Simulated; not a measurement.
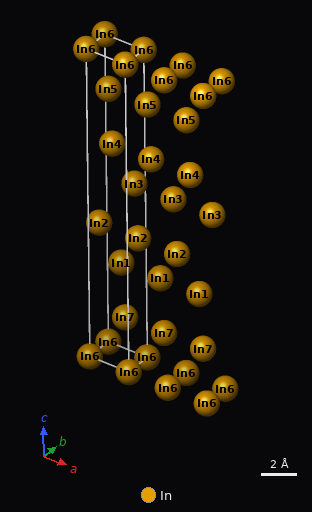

Starting structure of a crystal of In (a generated structure, set up in C2/m). Style: spheres-only. Shown: the reduced cell, repeated 3 × 1 × 1 with one cell outlined, slightly off an axis. Lengths and directions refer to the drawn axes.

These are results of DFT PBE, scalar-relativistic, plane waves, PAW, not measurements.

Input file:
```yaml
crystal:
  lattice:
    - [2.9355321302, -1.734511418, -0.0519189861]
    - [2.9355321302, 1.734511418, -0.0519189861]
    - [-2.3435370491, 0.0, 18.9275117077]
  atoms:
    - { symbol: In, position: [0.8572279578, 0.8572279578, 0.2857160952] }
    - { symbol: In, position: [0.2861229235, 0.2861229235, 0.4285771194] }
    - { symbol: In, position: [0.7138770765, 0.7138770765, 0.5714228806] }
    - { symbol: In, position: [0.1427720422, 0.1427720422, 0.7142839048] }
    - { symbol: In, position: [0.5720077124, 0.5720077124, 0.8571542529] }
    - { symbol: In, position: [0.0, 0.0, 0.0] }
    - { symbol: In, position: [0.4279922876, 0.4279922876, 0.1428457471] }
basis:
  ecutwfc: 420
kpoints:
  mp_grid: { grid: [12, 12, 2] }
hamiltonian:
  xc: pbe
scf:
  occupations: { method: fermi_dirac, width: 0.15 }
output:
  forces: true
  stress: true
  eigenvalues: true
relax:
  adjacent_minimum: "off"
  f_tol: 0.001
  max_steps: 60
  cell: { stress_tol: 0.01 }
```

Command:
```bash
dft run input.yaml --threads 4 --pin off --max-ram 8192MiB --backend cpu --events-out ev --progress --plain --runs-dir out
```

Question: Where does the relaxation end?

Answer: After 4 accepted moves (5 points after the start) the energy has fallen by 0.1 meV per atom. Largest force component: 0.00061 eV/Å at the start, 0.00028 eV/Å at the end. The pressure goes from 0.11 to 0.00 GPa. The SCF was repeated once at an unchanged geometry on a basis and grid sized afresh for the cell, which shifted the energy by less than 0.05 meV per atom at most. The atoms keep their places relative to the cell (all moves are under 0.005 Å). The drawn cell changes as follows: a = b 3.410 → 3.405 Å (−0.2 %), c 18.964 → 19.002 Å (+0.2 %), γ 118.9° → 118.4°; the volume changes by +0.3 %. Among the contacts that change: In1–In1 3.469 → 3.486 Å, In1–In2 3.305 → 3.315 Å, In1–In1 (another image) 3.410 → 3.405 Å. The space group stays C2/m (No. 12). The run took 50 s on 4 threads of Arm Neoverse V2 (shared host), peak memory 1 GiB.

The structure at the end:

```
CELL_PARAMETERS angstrom
2.92398 -1.74320 -0.05308
2.92398 1.74320 -0.05308
-2.34114 0.00000 18.96564
ATOMIC_POSITIONS crystal
In 0.85714 0.85714 0.28571
In 0.28575 0.28575 0.42858
In 0.71425 0.71425 0.57142
In 0.14286 0.14286 0.71429
In 0.57149 0.57149 0.85715
In 0.00000 0.00000 0.00000
In 0.42851 0.42851 0.14285
```
